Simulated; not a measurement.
# C8H18O2Si (SMILES CC(C)(C)O[Si]OC(C)(C)C): what the fields show

Input file:

```
crystal:
  periodic: [false, false, false]
  atoms:
    - {symbol: C, position_ang: [0.492057, 0.910112, 2.227625]}
    - {symbol: C, position_ang: [-0.349786, 1.861298, 1.390724]}
    - {symbol: C, position_ang: [-0.420804, 3.229325, 2.047820]}
    - {symbol: C, position_ang: [-1.746774, 1.302459, 1.167347]}
    - {symbol: O, position_ang: [0.285993, 2.067646, 0.123072]}
    - {symbol: Si, position_ang: [0.749572, 1.211206, -1.186295]}
    - {symbol: O, position_ang: [0.301107, -0.330568, -0.777748]}
    - {symbol: C, position_ang: [0.432268, -1.568208, -1.475619]}
    - {symbol: C, position_ang: [-0.926759, -2.247397, -1.411212]}
    - {symbol: C, position_ang: [1.476694, -2.391531, -0.737058]}
    - {symbol: C, position_ang: [0.849296, -1.357347, -2.924499]}
    - {symbol: H, position_ang: [0.054643, 0.792858, 3.222022]}
    - {symbol: H, position_ang: [1.503916, 1.304984, 2.343260]}
    - {symbol: H, position_ang: [0.549323, -0.069792, 1.753131]}
    - {symbol: H, position_ang: [-0.897326, 3.161731, 3.028552]}
    - {symbol: H, position_ang: [-0.997152, 3.917943, 1.426948]}
    - {symbol: H, position_ang: [0.582537, 3.640326, 2.175412]}
    - {symbol: H, position_ang: [-2.269720, 1.198075, 2.121052]}
    - {symbol: H, position_ang: [-2.325082, 1.977202, 0.532184]}
    - {symbol: H, position_ang: [-1.696718, 0.324726, 0.687417]}
    - {symbol: H, position_ang: [-0.893061, -3.228031, -1.891427]}
    - {symbol: H, position_ang: [-1.679365, -1.639723, -1.918226]}
    - {symbol: H, position_ang: [-1.233850, -2.379973, -0.371869]}
    - {symbol: H, position_ang: [2.447073, -1.890916, -0.767709]}
    - {symbol: H, position_ang: [1.187823, -2.519153, 0.308090]}
    - {symbol: H, position_ang: [1.583503, -3.379514, -1.190820]}
    - {symbol: H, position_ang: [1.824496, -0.869487, -2.990795]}
    - {symbol: H, position_ang: [0.122600, -0.736354, -3.454165]}
    - {symbol: H, position_ang: [0.913897, -2.319996, -3.436716]}
basis:
  gaussian: {orbitals: def2-TZVPP}
hamiltonian: {xc: pbe0, dispersion: d4}
output: {orbitals: {seedname: orbitals}}
```

Command:

```sh
dft run in.yaml --threads 4 --pin off --events-out ev --progress --plain --max-ram 66560MiB --backend cuda --devices 0, --max-vram 37GiB
```

Geometry: PBE0-D4/def2-TZVP.

Method: RKS PBE0-D4/def2-TZVPP.

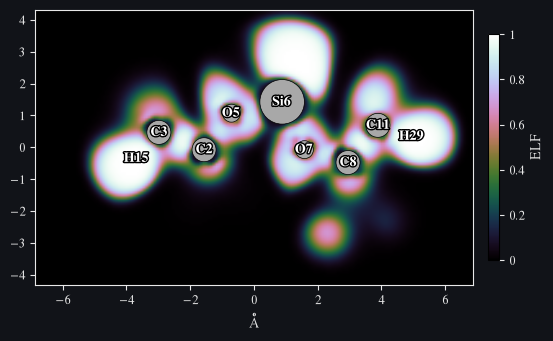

Figure 1. ELF on the plane of atoms C2, O5 and Si6. Grey discs cover the atomic cores.

### What does the map show?

- Atoms in the plane: C, O, Si and H.
- C–O (1.43 Å): the ELF peaks at about 0.85 between the atoms, as expected for a shared but strongly polarised pair.
- C–C (1.52 Å): the ELF peaks at about 0.95 between the atoms: localised, covalent bonding.
- Si–O (1.63 Å): the ELF peaks at about 0.85 between the atoms; a shared but strongly polarised pair.
- C–H (1.09 Å): the ELF climbs to about 1 towards the hydrogen, as it does in any bond to H: an ordinary covalent bond to hydrogen.
- The ELF also peaks beside O7, O5 and Si6, away from the bonds: lone-pair regions.

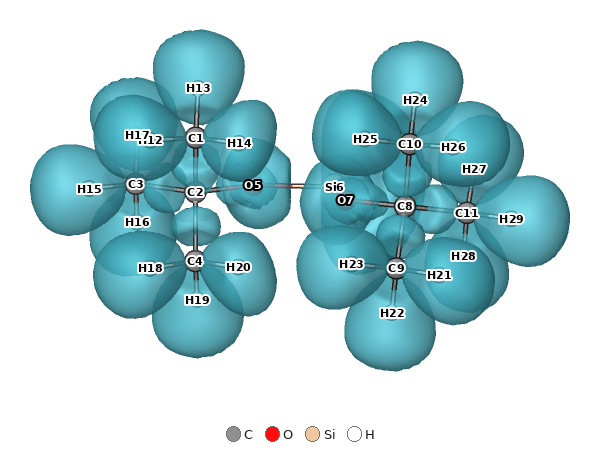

Figure 2. Isosurface of the electron localisation function at 0.75 (cyan), seen at a tilt. Core shells and regions of very low density are left out.

### Identify the bonds, lone pairs and shells in this picture.

The surface consists of six regions between bonded C–C atoms (shared pairs), 18 regions around hydrogen nuclei, two regions on O in which the atom's valence shell and bonds are merged and one lobe on Si, pointing away from the bonds (lone pairs).

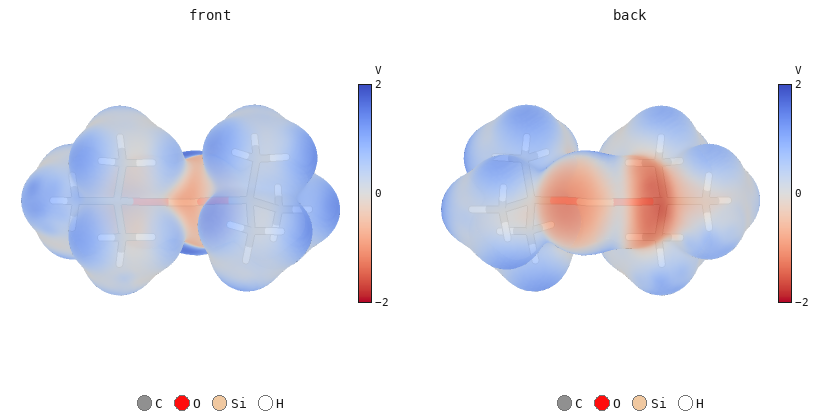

Figure 3. The molecular electrostatic potential painted on the density surface at 0.004 e/bohr³, seen from the front and from behind; red is negative and blue positive.

### Where is the surface potential most negative and most positive?

The most negative region (about −1.4 V) lies over O5, the most positive (about +1.4 V) over Si6. O5 is a likely acceptor of a hydrogen bond.

Run time: the PBE0-D4/def2-TZVPP single point behind this (29 atoms in its input) took 11 s of wall time on one NVIDIA H100 GPU, with 4 threads of AMD EPYC 7R13. The host and GPU were shared, so the time is rough. The program was a development build.
